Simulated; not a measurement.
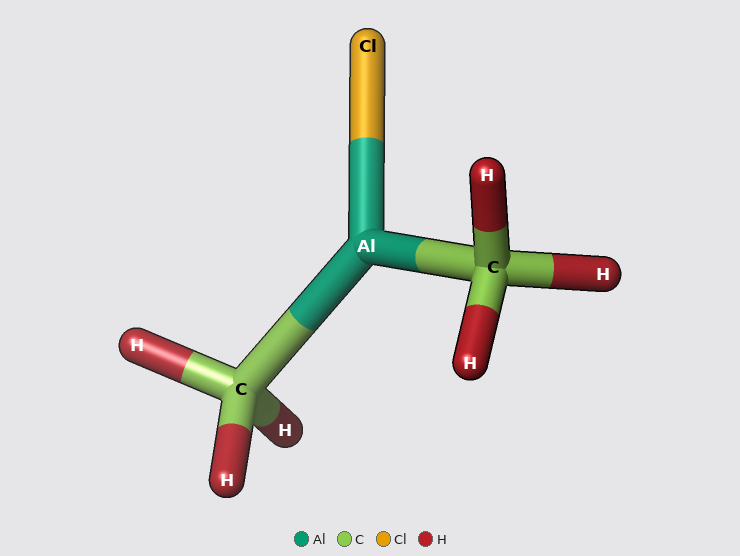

The computed structure is the end point of a PBE0-D4/def2-TZVP optimisation. Method: RKS PBE0-D4/def2-TZVP.

What does the calculation give?

The species is C₂H₆AlCl.
- dipole moment: 2.07 D
- dispersion correction: −14.7 kJ/mol

Time and hardware: the PBE0-D4/def2-TZVP relaxation behind this (10 atoms in its input) took 39 s of wall time on 4 threads of Arm Neoverse V1. The host was shared, and the program was a development build.
